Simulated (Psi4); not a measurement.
**GeO (SMILES [O]=[Ge]): a chain of runs**

Aim: a geometry optimisation (HF-3c/MINIX), then vibrational wavenumbers of GeO. 

The results are computed with Psi4 1.11.

**1. The molecule**

GeO has 2 atoms, charge 0, and is taken as a singlet. As SMILES, `[O]=[Ge]`. Geometry: a GFN2-xTB relaxation, a rough one for these elements and not checked as a minimum. The run starts from this shape.

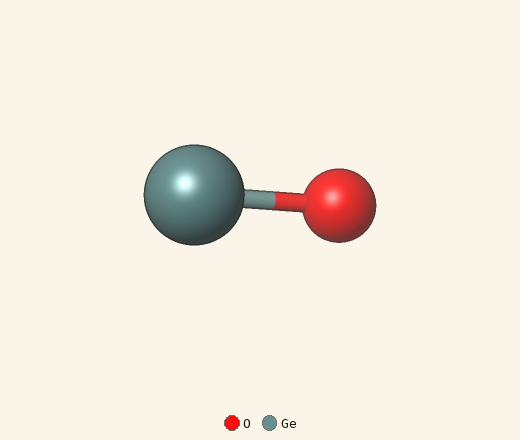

Viewed from a chosen angle; oxygen red, germanium teal.

**2. A structure relaxation at HF-3c/MINIX (density fitting) (run 1)**

Input file job.dat:

```
memory 1600 mb

molecule molecule1 {
  0 1
  O      0.000000     0.000000     0.000000
  Ge     0.000000     0.000000     1.576490
  symmetry c1
}

set reference rks
set geom_maxiter 60

E, wfn = optimize("hf-3c", return_wfn=True)
print_variables()
```

Started as:

```
$ psi4 job.dat job.out -n 1
```

job.out:

```text
Psi4 1.11 release

gradient() will perform analytic gradient computation.

   => Loading Basis Set <=

    Name: MINIX
    Role: ORBITAL
    Keyword: BASIS

   => HF3C: Empirical Dispersion <=

        s6 =       1.000000
        s8 =       0.877700
        a1 =       0.417100
        a2 =       2.914900

         ---------------------------------------------------------
                                   SCF
                              RKS Reference
                        1 Threads,   1525 MiB Core
         ---------------------------------------------------------

  ==> Geometry <==

    Molecular point group: c1
    Full point group: C_inf_v

    Geometry (in Angstrom), charge = 0, multiplicity = 1:

       Center              X                  Y                   Z               Mass
    ------------   -----------------  -----------------  -----------------  -----------------
         O            0.000000000000     0.000000000000    -1.296052735868    15.994914619570
         GE           0.000000000000     0.000000000000     0.280437264132    73.921177761000

  Running in c1 symmetry.

  Rotational constants: A = ************  B =      0.51582  C =      0.51582 [cm^-1]
  Rotational constants: A = ************  B =  15463.98357  C =  15463.98357 [MHz]
  Nuclear repulsion =   85.931002373323025

  Charge       = 0
  Multiplicity = 1
  Electrons    = 40
  Nalpha       = 20
  Nbeta        = 20

  ==> Algorithm <==

  SCF Algorithm Type is DF.
  DIIS enabled.
  MOM disabled.
  Fractional occupation disabled.
  Guess Type is SAD.
  Energy threshold   = 1.00e-08
  Density threshold  = 1.00e-08
  Integral threshold = 1.00e-12

  ==> Primary Basis <==

  Basis Set: MINIX
    Blend: MINIX
    Number of shells: 15
    Number of basis functions: 37
    Number of Cartesian functions: 40
    Spherical Harmonics?: true
    Max angular momentum: 2

   => Loading Basis Set <=

    Name: (MINIX AUX)
    Role: JKFIT
    Keyword: DF_BASIS_SCF

  ==> Integral Setup <==

  DFHelper Memory: AOs need 0.005 GiB; user supplied 1.118 GiB.
  SCF_SUBTYPE=INCORE selected. In-core MEM_DF algorithm will be used.
  Using in-core AOs.

  ==> MemDFJK: Density-Fitted J/K Matrices <==

    J tasked:                   Yes
    K tasked:                   Yes
    wK tasked:                   No
    Memory [MiB]:              1144
    Algorithm:                 Core
    Schwarz Cutoff:           1E-12
    Mask sparsity (%):       0.7305
    Fitting Condition:        1E-10

   => Auxiliary Basis Set <=

  Basis Set: (MINIX AUX)
    Blend: DEF2-UNIVERSAL-JKFIT
    Number of shells: 85
    Number of basis functions: 343
    Number of Cartesian functions: 464
    Spherical Harmonics?: true
    Max angular momentum: 5

  Minimum eigenvalue in the overlap matrix is 1.1852179067E-01.
  Reciprocal condition number of the overlap matrix is 4.6910612026E-02.
    Using symmetric orthogonalization.

  ==> Pre-Iterations <==

  SCF Guess: Superposition of Atomic Densities via on-the-fly atomic UHF (no occupation information).

   -------------------------
    Irrep   Nso     Nmo
   -------------------------
     A         37      37
   -------------------------
    Total      37      37
   -------------------------

  ==> Iterations <==

                           Total Energy        Delta E     RMS |[F,P]|

   @DF-RKS iter SAD: -2144.73315765158168   -2.14473e+03   0.00000e+00
   @DF-RKS iter   1: -2148.57895118142596   -3.84579e+00   5.45690e-02 DIIS/ADIIS
   @DF-RKS iter   2: -2149.04285496204875   -4.63904e-01   4.16602e-02 DIIS/ADIIS
   @DF-RKS iter   3: -2149.48630434531242   -4.43449e-01   5.21499e-03 DIIS/ADIIS
   @DF-RKS iter   4: -2149.49803352039498   -1.17292e-02   1.97547e-03 DIIS/ADIIS
   @DF-RKS iter   5: -2149.50110774086215   -3.07422e-03   1.02071e-04 DIIS/ADIIS
   @DF-RKS iter   6: -2149.50113122773519   -2.34869e-05   4.79932e-05 DIIS
   @DF-RKS iter   7: -2149.50113483423729   -3.60650e-06   9.57363e-06 DIIS
   @DF-RKS iter   8: -2149.50113507609603   -2.41859e-07   1.54212e-06 DIIS
   @DF-RKS iter   9: -2149.50113508172171   -5.62568e-09   1.82086e-07 DIIS
   @DF-RKS iter  10: -2149.50113508174672   -2.50111e-11   1.60905e-08 DIIS
   @DF-RKS iter  11: -2149.50113508174763   -9.09495e-13   2.19978e-09 DIIS
  Energy and wave function converged.

  ==> Post-Iterations <==

    Orbital Energies [Eh]
    ---------------------

    Doubly Occupied:

       1A   -405.208120     2A    -52.139020     3A    -46.239313
       4A    -46.239313     5A    -46.236441     6A    -20.342494
       7A     -7.201289     8A     -5.177444     9A     -5.177444
      10A     -5.173498    11A     -1.660112    12A     -1.651972
      13A     -1.651972    14A     -1.646844    15A     -1.646844
      16A     -1.239257    17A     -0.597228    18A     -0.443239
      19A     -0.443239    20A     -0.410710

    Virtual:

      21A      0.067149    22A      0.067149    23A      0.211706
      24A      0.290403    25A      0.506726    26A      0.506726
      27A      0.553312    28A      0.553312    29A      0.629231
      30A      0.679599    31A      0.679599    32A      1.086693
      33A      2.715769    34A      2.715769    35A      2.738442
      36A      2.738442    37A      2.776362

    Final Occupation by Irrep:
              A
    DOCC [    20 ]
    NA   [    20 ]
    NB   [    20 ]

  @DF-RKS Final Energy: -2149.50113508174763

   => Energetics <=

    Nuclear Repulsion Energy =             85.9310023733230253
    One-Electron Energy =               -3169.8096612856261345
    Two-Electron Energy =                 934.3790380933970710
    Total Energy =                      -2149.5011350817476341

Computation Completed

[... 12 lines left out ...]
 Dipole Y            :          0.0000000            0.0000000            0.0000000
[... 88 lines left out ...]
	                                 ==> Convergence Check <==
[... 6 lines left out ...]
	   Step    Total Energy     Delta E     Max Force     RMS Force      Max Disp      RMS Disp   ~
[... 94 lines left out ...]
                           Total Energy        Delta E     RMS |[F,P]|
[... 2 lines left out ...]
   @DF-RKS iter   1: -2149.50137522962541   -1.08024e-02   3.08998e-04 DIIS/ADIIS
[... 1 line left out ...]
   @DF-RKS iter   3: -2149.50147188395749   -8.17448e-05   2.34263e-05 DIIS
[... 1 line left out ...]
   @DF-RKS iter   5: -2149.50147291744452   -1.55146e-07   4.69868e-06 DIIS
[... 1 line left out ...]
   @DF-RKS iter   7: -2149.50147297387684   -4.62342e-09   2.06119e-07 DIIS
[... 1 line left out ...]
   @DF-RKS iter   9: -2149.50147297394369   -4.54747e-13   1.85369e-09 DIIS
[... 4 lines left out ...]
    Final Occupation by Irrep:
[... 9 lines left out ...]
    Nuclear Repulsion Energy =             84.7027379889482859
[... 1 line left out ...]
    Two-Electron Energy =                 933.1673769720943028
[... 15 lines left out ...]
 Dipole X            :         -0.0000000            0.0000000           -0.0000000
[... 1 line left out ...]
 Dipole Z            :          3.7808304           -2.6733009            1.1075296
[... 68 lines left out ...]
	Measures of convergence in internal coordinates in au.
[... 6 lines left out ...]
	  Convergence Criteria     1.00e-06 *    3.00e-04 *             o    1.20e-03 *             o
[... 63 lines left out ...]
   @DF-RKS iter   0: -2149.50443631501230   -2.14950e+03   8.70450e-04
[... 1 line left out ...]
   @DF-RKS iter   2: -2149.50151287886820   -1.06919e-06   7.86026e-05 DIIS
[... 1 line left out ...]
   @DF-RKS iter   4: -2149.50151778339387   -5.36925e-08   2.94318e-06 DIIS
[... 1 line left out ...]
   @DF-RKS iter   6: -2149.50151779619910   -3.15322e-09   3.70519e-07 DIIS
[... 1 line left out ...]
   @DF-RKS iter   8: -2149.50151779647877   -8.64020e-12   4.01736e-09 DIIS
[... 4 lines left out ...]
    Final Occupation by Irrep:
[... 9 lines left out ...]
    Nuclear Repulsion Energy =             85.0037996308792998
[... 1 line left out ...]
    Two-Electron Energy =                 933.4647874188049173
[... 15 lines left out ...]
 Dipole X            :         -0.0000000            0.0000000           -0.0000000
[... 1 line left out ...]
 Dipole Z            :          3.7667155           -2.6638327            1.1028828
[... 68 lines left out ...]
	Measures of convergence in internal coordinates in au.
[... 6 lines left out ...]
	  Convergence Criteria     1.00e-06 *    3.00e-04 *             o    1.20e-03 *             o
[... 63 lines left out ...]
   @DF-RKS iter   0: -2149.50164071208201   -2.14950e+03   3.74516e-05
[... 1 line left out ...]
   @DF-RKS iter   2: -2149.50151787002642   -1.92404e-09   3.35575e-06 DIIS
[... 1 line left out ...]
   @DF-RKS iter   4: -2149.50151787895538   -9.95897e-11   1.24870e-07 DIIS
[... 1 line left out ...]
   @DF-RKS iter   6: -2149.50151787897858   -6.36646e-12   1.57783e-08 DIIS
[... 1 line left out ...]
  Energy and wave function converged.
[... 25 lines left out ...]
    Final Occupation by Irrep:
              A
    DOCC [    20 ]
    NA   [    20 ]
    NB   [    20 ]

  @DF-RKS Final Energy: -2149.50151787897858

   => Energetics <=

    Nuclear Repulsion Energy =             85.0166995516775472
    One-Electron Energy =               -3167.9941542272949846
    Two-Electron Energy =                 933.4775256401463821
    Total Energy =                      -2149.5015178789790298

Computation Completed

Properties will be evaluated at   0.000000,   0.000000,   0.000000 [a0]

Properties computed using the SCF density matrix

 Multipole Moments:

 ------------------------------------------------------------------------------------
     Multipole            Electronic (a.u.)      Nuclear  (a.u.)        Total (a.u.)
 ------------------------------------------------------------------------------------

 L = 1.  Multiply by 2.5417464519 to convert [e a0] to [Debye]
 Dipole X            :          0.0000000            0.0000000            0.0000000
 Dipole Y            :         -0.0000000            0.0000000           -0.0000000
 Dipole Z            :          3.7661124           -2.6634285            1.1026839
 Magnitude           :                                                    1.1026839

 ------------------------------------------------------------------------------------

	total time  =          1 seconds =       0.02 minutes

         ------------------------------------------------------------
                                   SCF GRAD
         ------------------------------------------------------------

  ==> Geometry <==

    Molecular point group: c1
    Full point group: C_inf_v

    Geometry (in Angstrom), charge = 0, multiplicity = 1:

       Center              X                  Y                   Z               Mass
    ------------   -----------------  -----------------  -----------------  -----------------
         O            0.000000000000     0.000000000000    -1.309990993642    15.994914619570
         GE           0.000000000000     0.000000000000     0.283453196098    73.921177761000

  Nuclear repulsion =   85.016699551677547

   => Auxiliary Basis Set <=

  Basis Set: (MINIX AUX)
    Blend: DEF2-UNIVERSAL-JKFIT
    Number of shells: 85
    Number of basis functions: 343
    Number of Cartesian functions: 464
    Spherical Harmonics?: true
    Max angular momentum: 5

  -Total Gradient:
     Atom            X                  Y                   Z
    ------   -----------------  -----------------  -----------------
       1       -0.000000000000    -0.000000000000    -0.000014652157
       2        0.000000000000     0.000000000000     0.000014652149

	total time  =          0 seconds =       0.00 minutes

    			-----------------------------------------

    			 OPTKING 3.0: for geometry optimizations

    			        with contributions from

    			-----------------------------------------

	                            ===> Fragment 1 <==

	 Z (Atomic Numbers)          Masses                          Geom
	       8.000000            15.994915          0.00000000  0.00000000 -2.47552420
	      32.000000            73.921178          0.00000000  0.00000000  0.53564891

	 - Coordinate -           - BOHR/RAD -       - ANG/DEG -
	 R(1,2)           =         3.011173           1.593444

	        --- Internal Coordinate Step in ANG or DEG, aJ/ANG or AJ/DEG ---
	-------------------------------------------------------------------------------
	           Coordinate      Previous         Force          Change          New
	           ----------      --------        ------          ------        ------
	               R(1,2)       1.59344       -0.00012       -0.00001       1.59343
	-------------------------------------------------------------------------------

	                                 ==> Convergence Check <==

	Measures of convergence in internal coordinates in au.

	Criteria marked as inactive (o), active & met (*), and active & unmet ( ).

	----------------------------------------------------------------------------------------------
	   Step    Total Energy     Delta E     Max Force     RMS Force      Max Disp      RMS Disp
	----------------------------------------------------------------------------------------------
	  Convergence Criteria     1.00e-06 *    3.00e-04 *             o    1.20e-03 *             o
	----------------------------------------------------------------------------------------------
	     4   -2149.50151788   -8.25e-08 *    1.47e-05 *    1.47e-05 o    1.93e-05 *    1.93e-05 o  ~
	----------------------------------------------------------------------------------------------

Next Geometry in Ang
	Fragment 1 (Ang)

	    O   0.0000000000   0.0000000000  -1.3099858764
	   Ge   0.0000000000   0.0000000000   0.2834480788

    Final optimized geometry and variables:
    Molecular point group: c1
    Full point group: C_inf_v

    Geometry (in Angstrom), charge = 0, multiplicity = 1:

    O            0.000000000000     0.000000000000    -1.309990993642
    GE           0.000000000000     0.000000000000     0.283453196098

  Variable Map:
  ----------------------------------------------------------------------------
  "CURRENT ENERGY"                    =>   -2149.501517878979
  "CURRENT REFERENCE ENERGY"          =>   -2149.501517878979
  "DD SOLVATION ENERGY"               =>       0.000000000000
  "DISPERSION CORRECTION ENERGY"      =>      -0.003770170908
  "HF KINETIC ENERGY"                 =>    2149.645912372715
  "HF POTENTIAL ENERGY"               =>   -4299.147430251694
  "HF TOTAL ENERGY"                   =>   -2149.499929035471
  "HF VIRIAL RATIO"                   =>       1.999932828708
  "HF3C DISPERSION CORRECTION ENERGY" =>      -0.003770170908
  "NUCLEAR REPULSION ENERGY"          =>      85.016699551678
  "ONE-ELECTRON ENERGY"               =>   -3167.994154227295
  "OPTIMIZATION ITERATIONS"           =>       4.000000000000
  "PCM POLARIZATION ENERGY"           =>       0.000000000000
  "PE ENERGY"                         =>       0.000000000000
  "SCF ITERATION ENERGY"              =>   -2149.501517878979
  "SCF ITERATIONS"                    =>       7.000000000000
  "SCF TOTAL ENERGY"                  =>   -2149.501517878979
  "TWO-ELECTRON ENERGY"               =>     933.477525640146

  Array Variable Map:
  ----------------------------------------------------------------------------
  "-D GRADIENT"                       =>       0.000000000000 ... -0.002280687384 2 by 3
  "CURRENT DIPOLE"                    =>       0.000000000000 ... 1.102683918803 1 by 3
  "CURRENT GRADIENT"                  =>      -0.000000000000 ... 0.000014652149 2 by 3
  "DISPERSION CORRECTION GRADIENT"    =>       0.000000000000 ... 0.000109983839 2 by 3
  "HF TOTAL GRADIENT"                 =>      -0.000000000000 ... 0.000014652149 2 by 3
  "HF3C DISPERSION CORRECTION GRADIENT" =>       0.000000000000 ... 0.000109983839 2 by 3
  "SCF DIPOLE"                        =>       0.000000000000 ... 1.102683918803 1 by 3
  "SCF TOTAL ENERGIES"                =>   -2149.501640712082 ... -2149.501517878979 1 by 8
  "SCF TOTAL GRADIENT"                =>      -0.000000000000 ... 0.000014652149 2 by 3

    Psi4 run time: 0:00:08.83

[set-up sections that repeat, and orbital energies of the middle runs, are left out above]
```

The script printed:

```text
Optimizer: Optimization complete!
```

Wall time 11 s (1 thread of AMD EPYC 7R43 (Zen 3), shared host); peak memory 0.22 GiB.

The path in brief:

```csv
step,energy from the first frame kept (eV),largest force (eV/Å)
0,0.0000,1.2474
1,-0.0092,0.4110
2,-0.0104,0.0178
3,-0.0104,0.0008
```

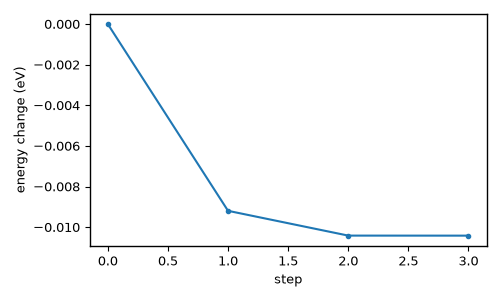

Energy along the run.

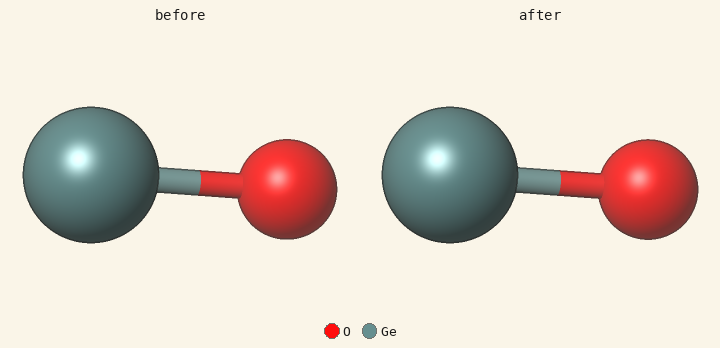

Before and after, at one scale.

After the run. Bond lengths: O1–Ge2 1.593 Å.

[end of part 1 of 2]
